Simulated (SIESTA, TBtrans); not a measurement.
# 2 layers of MgO(001) between Fe(100) leads (relaxed at zero bias, lead layers held): electron transport

A study of how the conductance of 2 layers of MgO(001) between Fe(100) leads (relaxed at zero bias, lead layers held) changes with the level of theory. The current runs along the third cell vector; the first and last atoms are layers of the leads.

Calculated with SIESTA 5.4.2 and TBtrans 5.4.2; PBE, numerical atomic orbitals (DZP), PseudoDojo norm-conserving files converted to PSML; other levels are named step by step, in the first sound run; inputs show where later runs differ.

## (1) Set-up

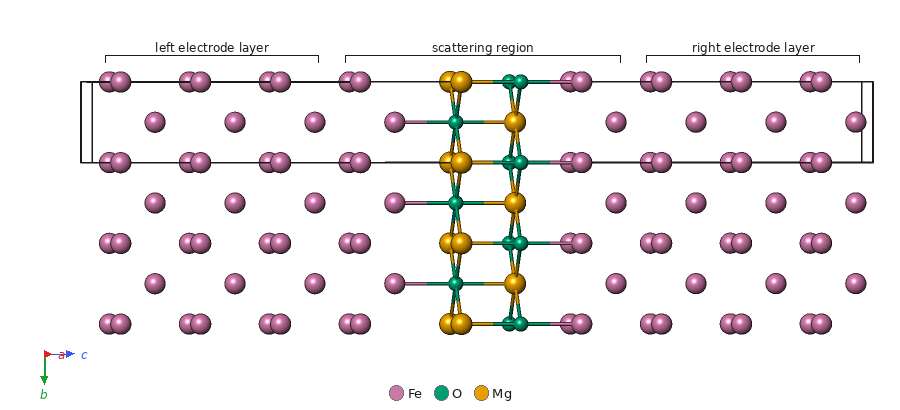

The starting structure, seen from the side, with the c axis across the page (iron pink, oxygen teal, magnesium orange). 1×3×1 cells are drawn. Some periodic images of atoms are drawn too.

The cell holds 20 atoms: 16 Fe, 2 O and 2 Mg. Its edges and angles: a = 2.830 Å, b = 2.830 Å, c = 27.645 Å, α = 90.0°, β = 90.0°, γ = 90.0°. Regions: left electrode layer, 6 atoms (6 Fe); scattering region, 8 atoms (4 Fe, 2 O and 2 Mg); right electrode layer, 6 atoms (6 Fe). The structure's axis is c.

## (2) Relaxing the channel

The cell was put together by a script, and a conductance hangs on how the channel binds, so the channel relaxes first, in a cell of fixed length. The input lists the atoms that are held; the electrode layers are among them, since they must match the electrode run.

The input, RELAX.fdf:

```
SystemLabel RELAX
NumberOfAtoms 20
NumberOfSpecies 3
%block ChemicalSpeciesLabel
  1 26 Fe
  2 8 O
  3 12 Mg
%endblock ChemicalSpeciesLabel
LatticeConstant 1.0 Ang
%block LatticeVectors
  2.830000 0.000000 0.000000
  0.000000 2.830000 0.000000
  0.000000 0.000000 27.645000
%endblock LatticeVectors
AtomicCoordinatesFormat Ang
%block AtomicCoordinatesAndAtomicSpecies
  0.000000 0.000000 0.707500 1
  1.415000 1.415000 2.122500 1
  0.000000 0.000000 3.537500 1
  1.415000 1.415000 4.952500 1
  0.000000 0.000000 6.367500 1
  1.415000 1.415000 7.782500 1
  0.000000 0.000000 9.197500 1
  1.415000 1.415000 10.612500 1
  1.415000 1.415000 12.772500 2
  0.000000 0.000000 12.772500 3
  0.000000 0.000000 14.872500 2
  1.415000 1.415000 14.872500 3
  0.000000 0.000000 17.032500 1
  1.415000 1.415000 18.447500 1
  0.000000 0.000000 19.862500 1
  1.415000 1.415000 21.277500 1
  0.000000 0.000000 22.692500 1
  1.415000 1.415000 24.107500 1
  0.000000 0.000000 25.522500 1
  1.415000 1.415000 26.937500 1
%endblock AtomicCoordinatesAndAtomicSpecies
%block DM.InitSpin
  1 2.50
  2 2.50
  3 2.50
  4 2.50
  5 2.50
  6 2.50
  7 2.50
  8 2.50
  13 2.50
  14 2.50
  15 2.50
  16 2.50
  17 2.50
  18 2.50
  19 2.50
  20 2.50
%endblock DM.InitSpin
XC.Functional GGA
XC.Authors PBE
PAO.BasisSize DZP
PAO.EnergyShift 0.01 Ry
PAO.SplitNorm 0.15
Mesh.Cutoff 200 Ry
ElectronicTemperature 1200 K
Spin polarized
MaxSCFIterations 100
SCF.MustConverge false
SCF.DM.Tolerance 0.001
SCF.H.Tolerance 0.01 eV
SCF.Mixer.Method Pulay
SCF.Mixer.Weight 0.1
SCF.Mixer.History 8
WriteMullikenPop 1
%block kgrid.MonkhorstPack
  4 0 0 0.0
  0 4 0 0.0
  0 0 1 0.0
%endblock kgrid.MonkhorstPack
Diag.ParallelOverK true
MD.TypeOfRun Broyden
MD.Steps 14
MD.MaxForceTol 0.1 eV/Ang
MD.MaxDispl 0.15 Ang
Geometry.Must.Converge false
WriteForces true
WriteMDXmol true
%block Geometry.Constraints
  atom [1 -- 6]
  atom [15 -- 20]
%endblock Geometry.Constraints
```

On the command line:

```
OMP_NUM_THREADS=1 mpirun -n 4 siesta RELAX.fdf > relax.out
```

Log:

```text
[set-up: chosen lines alone; mixer, timer, moment and ruler lines and repeats of a warning are left out throughout]
                           *  WELCOME TO SIESTA  *
reinit: Reading from file RELAX.fdf
reinit: System Label: RELAX
Semicore shell(s) with  8 electrons included in the valence for Fe
Semicore shell(s) with  8 electrons included in the valence for Mg
%block PAO.Basis                 # Define Basis set
# WARNING: This information might be incomplete!
Fe                    5                    # Species label, number of l-shells
 n=3   0   1                         # n, l, Nzeta
   2.379
   1.000
 n=4   0   2                         # n, l, Nzeta
   6.575      4.796
   1.000      1.000
 n=3   1   1                         # n, l, Nzeta
   2.635
   1.000
 n=4   1   1                         # n, l, Nzeta
   6.575
   1.000
 n=3   2   2                         # n, l, Nzeta
   4.098      2.575
   1.000      1.000
O                     2                    # Species label, number of l-shells
 n=2   0   2                         # n, l, Nzeta
   3.532      2.299
   1.000      1.000
 n=2   1   2 P   1                   # n, l, Nzeta, Polarization, NzetaPol
   4.300      2.782
   1.000      1.000
Mg                    4                    # Species label, number of l-shells
 n=2   0   1                         # n, l, Nzeta
   2.332
   1.000
 n=3   0   2                         # n, l, Nzeta
   7.124      5.248
   1.000      1.000
 n=2   1   1                         # n, l, Nzeta
   2.593
   1.000
 n=3   1   1                         # n, l, Nzeta
   7.124
   1.000
%endblock PAO.Basis
siesta: System type = bulk
initatomlists: Number of atoms, orbitals, and projectors:     20   348   330
redata: Spin configuration                          = collinear
redata: Mesh Cutoff                                 =   200.0000 Ry
redata: Max. number of SCF Iter                     =      100
Total number of electrons:   288.000000
siesta: k-grid: Number of k-points = 11
  [ 1 -- 6 ]
  [ 15 -- 20 ]
                        Begin Broyden opt. move =      0
Attempting to read DM from file... Failed...
InitMesh: MESH = 30 x 30 x 240 = 216000
InitMesh: Mesh cutoff (required, used) =   200.000   208.301 Ry
[...]
iscf     Eharris(eV)        E_KS(eV)     FreeEng(eV)     dDmax    Ef(eV) dHmax(eV)
   scf:    1   -58449.564395   -58631.227780   -58631.951202  0.581142 -2.182091 19.006728
   scf:    2   -57957.193732   -58423.537031   -58424.216901  0.217437 -2.989778133.493020
   scf:    3   -58619.511029   -58529.217618   -58529.898908  0.058478 -3.008142100.539098
   scf:    4   -58435.778138   -58595.864330   -58596.469110  0.353154 -3.751125 40.336273
   scf:    5   -58642.578753   -58654.500091   -58655.178764  0.072369 -3.985622 41.733291
   scf:    6   -58689.954722   -58680.513391   -58681.180401  0.065377 -4.267242 19.858118
   scf:    7   -58671.333068   -58683.341127   -58684.010265  0.106301 -4.370465 11.610768
   scf:    8   -58684.340792   -58683.850403   -58684.519291  0.004035 -4.368306 10.741885
   scf:    9   -58687.586756   -58686.247282   -58686.914561  0.027080 -4.342176  8.018860
   scf:   10   -58684.690868   -58686.895066   -58687.553122  0.044904 -4.294609  5.569992
   scf:   11   -58687.499504   -58687.412332   -58688.074606  0.017345 -4.307139  1.553714
   scf:   12   -58687.414906   -58687.424759   -58688.086479  0.004675 -4.305204  1.475237
[... 250 or more further cycles, with the geometry moves between them ...]
   scf:   13   -58687.673938   -58687.680732   -58688.321442  0.002729 -4.347680  0.188039
   scf:   14   -58687.681229   -58687.681797   -58688.322504  0.001228 -4.347435  0.178595
   scf:   15   -58687.681691   -58687.681968   -58688.322686  0.000314 -4.347473  0.122943
   scf:   16   -58687.681103   -58687.681791   -58688.322563  0.000377 -4.347329  0.165299
   scf:   17   -58687.681734   -58687.682014   -58688.322798  0.000531 -4.347342  0.136756
   scf:   18   -58687.682396   -58687.682258   -58688.322952  0.000306 -4.347281  0.067550
   scf:   19   -58687.682198   -58687.682255   -58688.323023  0.000349 -4.347107  0.027891
   scf:   20   -58687.681982   -58687.682153   -58688.323028  0.000401 -4.346912  0.039142
   scf:   21   -58687.682159   -58687.682213   -58688.323007  0.000384 -4.347088  0.052138
   scf:   22   -58687.682302   -58687.682273   -58688.323046  0.000139 -4.347082  0.021497
   scf:   23   -58687.682262   -58687.682272   -58688.323054  0.000213 -4.347042  0.013369
   scf:   24   -58687.682233   -58687.682254   -58688.323057  0.000031 -4.347042  0.005457
SCF Convergence by DM+H criterion
max |DM_out - DM_in|         :     0.0000310804
max |H_out - H_in|      (eV) :     0.0054565856
SCF cycle converged after 24 iterations
[...]
siesta: E_KS(eV) =           -58687.6823
[...]
Max    0.082700    constrained
[...]
outcoor: Relaxed atomic coordinates (Ang):
[...]
siesta: Final energy (eV):
siesta:  Band Struct. =  -10376.763711
siesta:       Kinetic =   27575.772822
siesta:       Hartree =   24936.030353
siesta:         Edftu =       0.000000
siesta:       Eso     =       0.000000
siesta:    Ext. field =       0.000000
siesta:         Exch. =   -7956.781453
siesta:         Corr. =    -458.126571
siesta:     Bulk bias =       0.000000
siesta:   Exch.-corr. =   -8414.908025
siesta:  Ion-electron =  -79219.474875
siesta:       Ion-ion =  -23565.102530
siesta:       Ekinion =       0.000000
siesta: D3 dispersion =       0.000000
siesta:         Total =  -58687.682254
siesta:         Fermi =      -4.347042
siesta: Atomic forces (eV/Ang):
siesta:      1   -0.000000   -0.000000   -0.026436
siesta:      2    0.000000    0.000000    0.034204
siesta:      3   -0.000000   -0.000000   -0.022473
siesta:      4    0.000000    0.000000    0.032394
siesta:      5   -0.000000   -0.000000   -0.173333
siesta:      6    0.000002    0.000001   -0.279350
siesta:      7   -0.000004   -0.000003   -0.072046
siesta:      8    0.000001    0.000003    0.078639
siesta:      9    0.000003    0.000000    0.006153
siesta:     10   -0.000003   -0.000001   -0.082700
siesta:     11    0.000003   -0.000004   -0.004272
siesta:     12   -0.000002    0.000004    0.067197
siesta:     13   -0.000002   -0.000002   -0.068948
siesta:     14   -0.000000    0.000001    0.063966
siesta:     15    0.000000   -0.000000    0.280606
siesta:     16   -0.000000    0.000000    0.175215
siesta:     17    0.000000   -0.000000   -0.031442
siesta:     18   -0.000000    0.000000    0.022378
siesta:     19   -0.000000   -0.000000   -0.034367
siesta:     20   -0.000000    0.000000    0.026350
siesta: ----------------------------------------
siesta:    Tot   -0.000003   -0.000000   -0.008265
[...]
WARNING: BASIS_ENTHALPY and BASIS_HARRIS_ENTHALPY files are deprecated. They will be removed in future releases.
[...]
Mulliken Atomic Populations:
Atom #   charge [q] valence [e]      Sz [e]  Species
     1    -0.000130   16.000130    2.201993  Fe
     2    -0.000358   16.000358    2.201189  Fe
     3    -0.000644   16.000644    2.202673  Fe
     4     0.001244   15.998756    2.194191  Fe
     5    -0.009105   16.009105    2.180711  Fe
     6     0.028457   15.971543    2.311603  Fe
     7    -0.101310   16.101310    2.306986  Fe
     8     0.145079   15.854921    2.891702  Fe
     9    -0.940267    6.940267    0.034829  O
    10     0.877450    9.122550   -0.052312  Mg
    11    -0.940468    6.940468    0.034806  O
    12     0.876780    9.123220   -0.052348  Mg
    13     0.144854   15.855146    2.891385  Fe
    14    -0.100902   16.100902    2.307371  Fe
    15     0.028272   15.971728    2.311241  Fe
    16    -0.009054   16.009054    2.180528  Fe
    17     0.001319   15.998681    2.194154  Fe
    18    -0.000657   16.000657    2.202238  Fe
    19    -0.000386   16.000386    2.201081  Fe
    20    -0.000173   16.000173    2.201832  Fe
-------------------------------------------
 Total    -0.000000               36.945852
[...]
Job completed
Job completed
```

Elapsed: 27 min, on 4 MPI ranks of Intel Xeon Platinum 8259CL at 2.50GHz (Skylake/Cascade Lake), shared host; peak memory 1.1 GiB.

Relaxation path:

| step | energy less that of the first step (eV) |
| --- | --- |
| 1 | 0.0000 |
| 2 | -0.0483 |
| 3 | -0.0816 |
| 4 | -0.0473 |
| 5 | -0.0890 |
| 6 | -0.0428 |
| 7 | -0.0874 |
| 8 | -0.1101 |
| 9 | -0.1104 |
| 10 | -0.1107 |
| 11 | -0.1106 |
| 12 | -0.1111 |
| 13 | -0.1114 |
| 14 | -0.1110 |

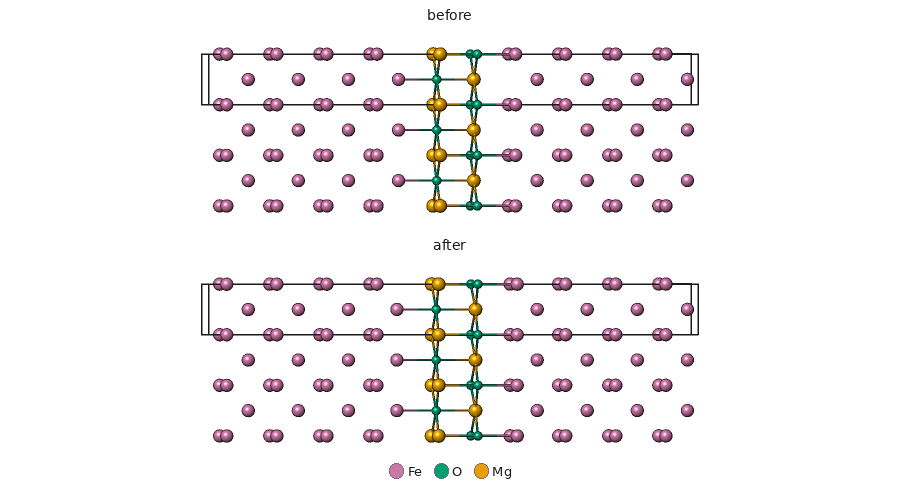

Before and after, at one scale.

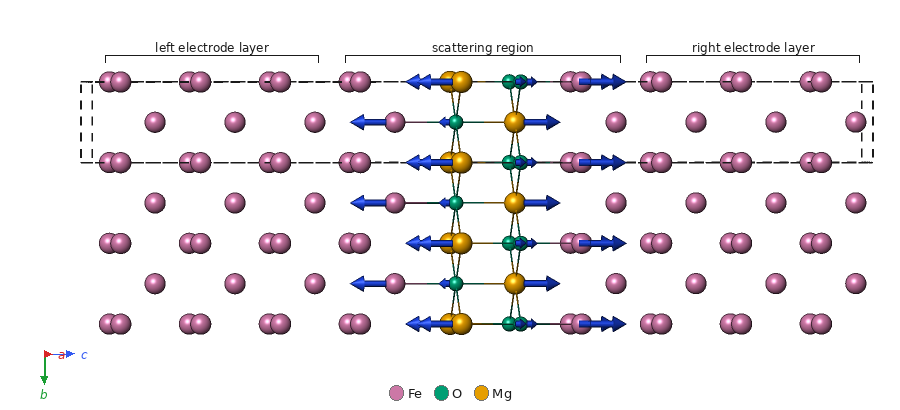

Displacements in the relaxation, exaggerated; the longest in the cell stands for 0.09 Å. 1×3×1 cells are drawn. Some periodic images of atoms are drawn too.

The atoms that moved most (Å):

| atom | dx | dy | dz | length |
| --- | --- | --- | --- | --- |
| Mg12 | 0.000 | 0.000 | 0.090 | 0.090 |
| Fe8 | 0.000 | 0.000 | -0.090 | 0.090 |
| Fe13 | 0.000 | 0.000 | 0.090 | 0.090 |
| Mg10 | 0.000 | 0.000 | -0.089 | 0.089 |
| O9 | 0.000 | 0.000 | -0.028 | 0.028 |
| O11 | 0.000 | 0.000 | 0.027 | 0.027 |

Final coordinates:

```xyz
20
Lattice="2.8300 0.0000 0.0000 0.0000 2.8300 0.0000 0.0000 0.0000 27.6450" Properties=species:S:1:pos:R:3 pbc="T T T"
Fe    0.0000    0.0000    0.7075
Fe    1.4150    1.4150    2.1225
Fe    0.0000    0.0000    3.5375
Fe    1.4150    1.4150    4.9525
Fe    0.0000    0.0000    6.3675
Fe    1.4150    1.4150    7.7825
Fe    0.0000    0.0000    9.1936
Fe    1.4150    1.4150   10.5223
O     1.4150    1.4150   12.7446
Mg    0.0000    0.0000   12.6833
O     0.0000    0.0000   14.8996
Mg    1.4150    1.4150   14.9629
Fe    0.0000    0.0000   17.1226
Fe    1.4150    1.4150   18.4518
Fe    0.0000    0.0000   19.8625
Fe    1.4150    1.4150   21.2775
Fe    0.0000    0.0000   22.6925
Fe    1.4150    1.4150   24.1075
Fe    0.0000    0.0000   25.5225
Fe    1.4150    1.4150   26.9375
```

Numbers from this step:

```yaml
free_energy: -58688.3231 eV
fermi_energy: -4.347 eV
orbitals: 348
largest_force_component_on_a_free_atom: 0.0827 eV/Å
geometry_steps: 15
```

Mulliken moment by atom:

| atom | Mulliken moment (μB) |
| --- | --- |
| Fe1 | 2.20 |
| Fe2 | 2.20 |
| Fe3 | 2.20 |
| Fe4 | 2.19 |
| Fe5 | 2.18 |
| Fe6 | 2.31 |
| Fe7 | 2.31 |
| Fe8 | 2.89 |
| O9 | 0.04 |
| Mg10 | -0.05 |
| O11 | 0.04 |
| Mg12 | -0.05 |
| Fe13 | 2.89 |
| Fe14 | 2.31 |
| Fe15 | 2.31 |
| Fe16 | 2.18 |
| Fe17 | 2.19 |
| Fe18 | 2.20 |
| Fe19 | 2.20 |
| Fe20 | 2.20 |

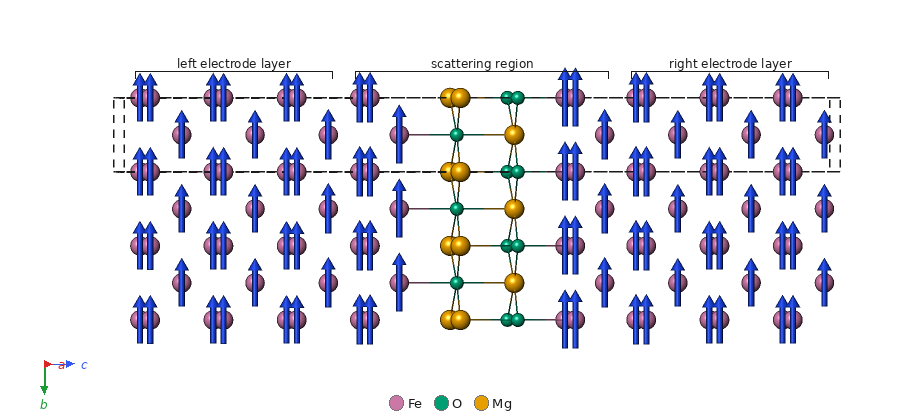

Mulliken moment as arrows, the longest 2.89 μB. Up and down stand for the sign. Arrows give size and sign along the axis of quantisation, drawn up and down the page. 1×3×1 cells are drawn. Some periodic images of atoms are drawn too.

The path lists 14 of the run's 15 geometries; the energy of the last one is missing from the table. From the first geometry to the last the energy changes by -0.116 eV.

[end of part 1 of 5]

[Logs are printed without paths, hosts, clocks, repeated set-up lines and the standing remarks that a program may print on its own settings, such as how far it seeks lower states.]

[Hosts, paths, dates, database ids (printed as entryN), source tags and the programs' standing remarks are cut or masked in the printed files.]

[The hand estimate by Mott's formula is printed only where it lies within 25 % of the full integral.]
